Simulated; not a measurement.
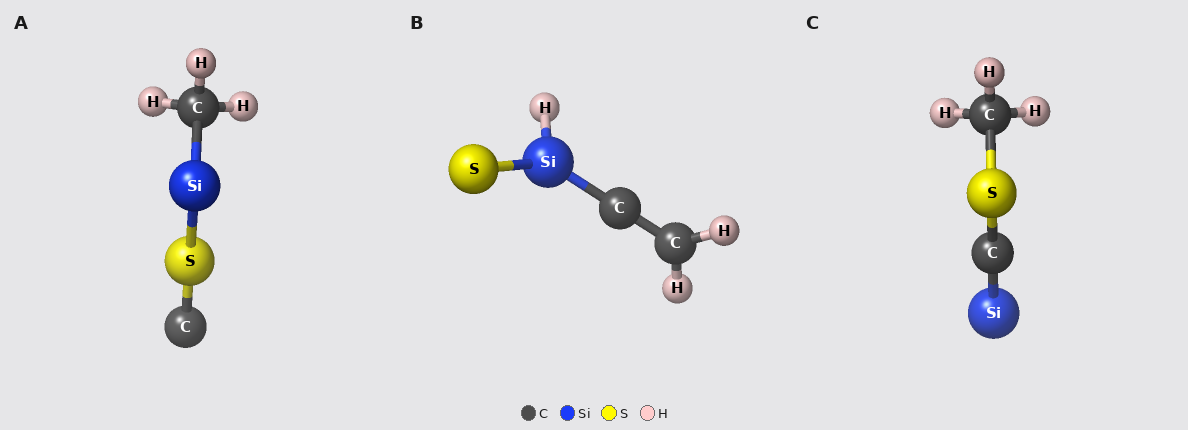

3 stationary structures of one formula. State: charge −1, singlet. Geometries: PBE0-D4/def2-TZVPD. Electronic energies: PBE-D4/def2-TZVPPD, without zero-point energy. No frequency run is at hand to confirm each as a minimum. Each is one conformer, not always the lowest.

Which is lowest in energy, and by how much?

Answer. B is lowest (Cs); C lies 140.7 kJ/mol above it (Cs), A lies 316.5 kJ/mol above it (Cs).

Time and hardware: 3 timed runs behind this (PBE-D4/def2-TZVPPD; inputs of 7 atoms) took 2.7 to 3.7 s of wall time each, on 2 threads of Arm Neoverse V2. The hosts were shared with other jobs. The program was a development build.
